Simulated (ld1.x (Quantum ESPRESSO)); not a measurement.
# Run report: Ag, pseudopotential generation

Silver (Ag, Z = 47), core [Ar] 3d10, reference valence 4s2 4p6 4d10 5s0 5p1, valence charge 19. Level asked for: PAW potential, PBEsol, fully relativistic, made with ld1.x (Quantum ESPRESSO) 7.5.

Input:
```
 &input
   title='Ag', zed=47., rel=2, dft='PBESOL', iswitch=3,
   config='[Kr] 4d10 5s0 5p1', rel_dist='average',
   nld=5, rlderiv=2.05, eminld=-9.0, emaxld=5.0, deld=0.04
 /
 &inputp
   pseudotype=3, lpaw=.true., tm=.true., lloc=-1, rcloc=0.95,
   nlcc=.true., new_core_ps=.true., rcore=0.25,
   which_augfun='PSQ', rmatch_augfun_nc=.true.,
   file_pseudopw='Ag.UPF', file_wfcaegen='ae.wfc', file_wfcncgen='nc.wfc', file_beta='beta', file_chi='chi', file_wfcusgen='us.wfc'
 /
6
4S  1  0   2.00   0.00  0.40  0.45  0.0
5S  2  0   0.00   0.00  0.40  0.45  0.0
4P  2  1   6.00   0.00  1.45  1.55  0.0
5P  3  1   1.00   0.00  1.45  1.55  0.0
4D  3  2  10.00   0.00  1.45  1.90  0.0
4D  3  2   0.00  -0.40  1.45  1.90  0.0
 &test
   configts(1)='4s2 4p6 4d10 5s0 5p1'
 /
```

Hardware: 1 CPU thread, shared host.

Command:
```bash
ld1.x < Ag.in > Ag.out
```

Log:
```
     Program LD1 v.7.5
     --------------------------- All-electron run ----------------------------

     Ag
     dirac relativistic calculation

     atomic number is 47.00
     dft =PBESOL   lsd =0 sic =0 latt =0  beta=0.20 tr2=1.0E-14
     Exchange-correlation= PBESOL
                           (   1   4  10   8   0   0   0)
     mesh =1237 r(mesh) =  99.46963 a.u. xmin = -7.00 dx = 0.01250
     1 Ry =  13.60569312 eV, c = 137.03599908

     n l j   nl                  e(Ry)          e(Ha)          e(eV)
     Spin orbit split results
     1 0 0.5 1S 1( 2.00)     -1859.7685      -929.8842    -25303.4389
     2 0 0.5 2S 1( 2.00)      -273.8914      -136.9457     -3726.4822
     2 1 0.5 2P 1( 2.00)      -254.5729      -127.2864     -3463.6402
     2 1 1.5 2P 1( 4.00)      -241.6975      -120.8487     -3288.4617
     3 0 0.5 3S 1( 2.00)       -50.3144       -25.1572      -684.5625
     3 1 0.5 3P 1( 2.00)       -42.6300       -21.3150      -580.0105
     3 1 1.5 3P 1( 4.00)       -40.3577       -20.1788      -549.0944
     4 0 0.5 4S 1( 2.00)        -7.1250        -3.5625       -96.9403
     4 1 0.5 4P 1( 2.00)        -4.7076        -2.3538       -64.0495
     4 1 1.5 4P 1( 4.00)        -4.3325        -2.1663       -58.9468
     3 2 1.5 3D 1( 4.00)       -26.7421       -13.3710      -363.8446
     3 2 2.5 3D 1( 6.00)       -26.2843       -13.1422      -357.6165
     4 2 1.5 4D 1( 4.00)        -0.7197        -0.3599        -9.7922
     4 2 2.5 4D 1( 6.00)        -0.6782        -0.3391        -9.2280
     5 0 0.5 5S 1( 0.00)        -0.4245        -0.2122        -5.7756
     5 1 0.5 5P 1( 0.33)        -0.1309        -0.0655        -1.7814
     5 1 1.5 5P 1( 0.67)        -0.1200        -0.0600        -1.6321
     Averaged results
     1 0     1S 1( 2.00)     -1859.7685      -929.8842    -25303.4389
     2 0     2S 1( 2.00)      -273.8914      -136.9457     -3726.4822
     2 1     2P 1( 6.00)      -245.9893      -122.9946     -3346.8546
     3 0     3S 1( 2.00)       -50.3144       -25.1572      -684.5625
     3 1     3P 1( 6.00)       -41.1151       -20.5576      -559.3998
     4 0     4S 1( 2.00)        -7.1250        -3.5625       -96.9403
     4 1     4P 1( 6.00)        -4.4575        -2.2288       -60.6477
     3 2     3D 1(10.00)       -26.4674       -13.2337      -360.1078
     4 2     4D 1(10.00)        -0.6948        -0.3474        -9.4537
     5 0     5S 1( 0.00)        -0.4245        -0.2122        -5.7756
     5 1     5P 1( 1.00)        -0.1236        -0.0618        -1.6819

     final scf error:  4.8E-15 reached in  32 iterations

     Etot =  -10629.131178 Ry,   -5314.565589 Ha, -144616.696969 eV

     Ekin =   11123.027540 Ry,    5561.513770 Ha,  151336.499308 eV
     Encl =  -25776.640457 Ry,  -12888.320229 Ha, -350709.059803 eV
     Eh   =    4318.095767 Ry,    2159.047884 Ha,   58750.685884 eV
     Exc  =    -293.614028 Ry,    -146.807014 Ha,   -3994.822358 eV

     normalization and overlap integrals

     s(1S/1S) =  1.000000  <r> =   0.0311  <r2> =    0.0013  r(max) =   0.0202
     s(2S/2S) =  1.000000  <r> =   0.1346  <r2> =    0.0214  r(max) =   0.1136
     s(2P/2P) =  1.000000  <r> =   0.1141  <r2> =    0.0160  r(max) =   0.0885
     s(2P/2P) =  1.000000  <r> =   0.1192  <r2> =    0.0173  r(max) =   0.0930
     s(3S/3S) =  1.000000  <r> =   0.3685  <r2> =    0.1555  r(max) =   0.3328
     s(3P/3P) =  1.000000  <r> =   0.3602  <r2> =    0.1509  r(max) =   0.3206
     s(3P/3P) =  1.000000  <r> =   0.3711  <r2> =    0.1600  r(max) =   0.3287
     s(4S/4S) =  1.000000  <r> =   0.9122  <r2> =    0.9440  r(max) =   0.8186
     s(4P/4P) =  1.000000  <r> =   0.9798  <r2> =    1.1017  r(max) =   0.8606
     s(4P/4P) =  1.000000  <r> =   1.0117  <r2> =    1.1752  r(max) =   0.8824
     s(3D/3D) =  1.000000  <r> =   0.3439  <r2> =    0.1410  r(max) =   0.2725
     s(3D/3D) =  1.000000  <r> =   0.3474  <r2> =    0.1437  r(max) =   0.2759
     s(4D/4D) =  1.000000  <r> =   1.3873  <r2> =    2.3762  r(max) =   1.0252
     s(4D/4D) =  1.000000  <r> =   1.4115  <r2> =    2.4663  r(max) =   1.0381
     s(5S/5S) =  1.000000  <r> =   3.0349  <r2> =   10.7065  r(max) =   2.4287
     s(5P/5P) =  1.000000  <r> =   4.6004  <r2> =   25.3701  r(max) =   3.4037
     s(5P/5P) =  1.000000  <r> =   4.8187  <r2> =   27.7917  r(max) =   3.6232

     ------------------------ End of All-electron run ------------------------

     --------------------- Generating PAW atomic setup --------------------

      Generating local potential from pseudized AE potential:
      Matching radius rcloc =   0.9500

      Local pseudo, rcloc= 0.951 Estimated cut-off energy=    27.61 Ry

      Computing core charge for nlcc:

       r > 0.25 : true rho core
      Core charge pseudized with two Bessel functions
      Integrated core pseudo-charge :  20.46

     Fully relativistic calculation: |psi|^2

     Wfc 4S LC norm =  0.99955783 SC norm =  0.00044210 missing  0.00000007
     Speed at rcutus      0.461 a.u.,  v/c =  0.003363,  (v/c)^2 =  0.00001131

     Wfc 5S LC norm =  0.99995907 SC norm =  0.00003770 missing  0.00000323
     Speed at rcutus      0.304 a.u.,  v/c =  0.002220,  (v/c)^2 =  0.00000493

     Wfc 4P LC norm =  0.99961609 SC norm =  0.00038382 missing  0.00000009
     Speed at rcutus      0.619 a.u.,  v/c =  0.004513,  (v/c)^2 = -0.00002037

     Wfc 4P LC norm =  0.99963652 SC norm =  0.00036315 missing  0.00000034
     Speed at rcutus      0.579 a.u.,  v/c =  0.004223,  (v/c)^2 = -0.00001783

     Wfc 5P LC norm =  0.99998366 SC norm =  0.00001543 missing  0.00000092
     Speed at rcutus      0.296 a.u.,  v/c =  0.002160,  (v/c)^2 =  0.00000467

     Wfc 5P LC norm =  0.99998535 SC norm =  0.00001122 missing  0.00000343
     Speed at rcutus      0.243 a.u.,  v/c =  0.001774,  (v/c)^2 =  0.00000315

     Wfc 4D LC norm =  0.99979001 SC norm =  0.00020995 missing  0.00000004
     Speed at rcutus      0.585 a.u.,  v/c =  0.004267,  (v/c)^2 =  0.00001821

     Wfc 4D LC norm =  0.99979588 SC norm =  0.00020022 missing  0.00000389
     Speed at rcutus      0.604 a.u.,  v/c =  0.004407,  (v/c)^2 =  0.00001942
      Wfc-us  4S rcutus= 0.449  Estimated cut-off energy=   410.27 Ry
      Wfc-us  5S rcutus= 0.449  Estimated cut-off energy=   434.22 Ry
      Wfc-us  4P rcutus= 1.568  Estimated cut-off energy=    34.74 Ry
      Wfc-us  4P rcutus= 1.568  Estimated cut-off energy=    34.52 Ry
      Wfc-us  5P rcutus= 1.568  Estimated cut-off energy=    64.13 Ry
      Wfc-us  5P rcutus= 1.568  Estimated cut-off energy=    63.15 Ry
      Wfc-us  4D rcutus= 1.915  Estimated cut-off energy=    32.03 Ry
      Wfc-us  4D rcutus= 1.915  Estimated cut-off energy=    31.97 Ry
      Wfc-us  4D rcutus= 1.915  Estimated cut-off energy=    34.57 Ry
      Wfc-us  4D rcutus= 1.915  Estimated cut-off energy=    34.01 Ry

     Required augmentation: PSQ   radius:    1.900000

 %%%%%%%%%%%%%%%%%%%%%%%%%%%%%%%%%%%%%%%%%%%%%%%%%%%%%%%%%%%%%%%%%%%%%%%%%%%%%%
     Error in routine find_q (1):
     problem finding q
 %%%%%%%%%%%%%%%%%%%%%%%%%%%%%%%%%%%%%%%%%%%%%%%%%%%%%%%%%%%%%%%%%%%%%%%%%%%%%%

     stopping ...
```

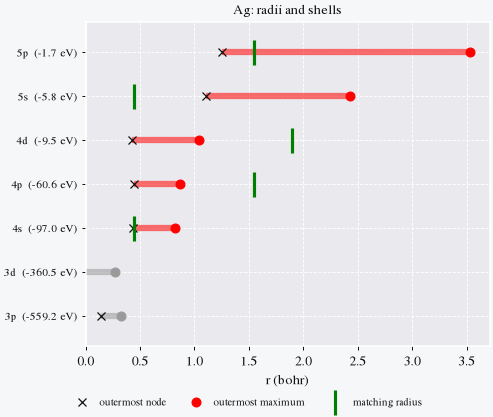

*Outer shells of the all-electron reference atom: each bar runs from the outermost node (or the nucleus) to the outermost maximum of u(r); the tick is the radius chosen for the pseudo-wave. Shells without a tick have no pseudo-wave of their own. Levels, nodes and maxima are from ld1.x, scalar-relativistic.*

- Radii against the shells: 4s: 0.45 bohr, between node and maximum; 4p: 1.55 bohr, outside the maximum; 4d: 1.90 bohr, outside the maximum; 5s: 0.45 bohr, inside the outermost node; 5p: 1.55 bohr, between node and maximum.

What the run reported:

| quantity | value |
| --- | --- |
| outcome | ended with an error |

What went wrong:

The generator stopped with the message “find_q: problem finding q”. In words: no Bessel wave vectors were found that match the logarithmic derivative at the chosen radius.

Timing: the run behind this lasted 0.18 s of wall time on one thread (processor not recorded).
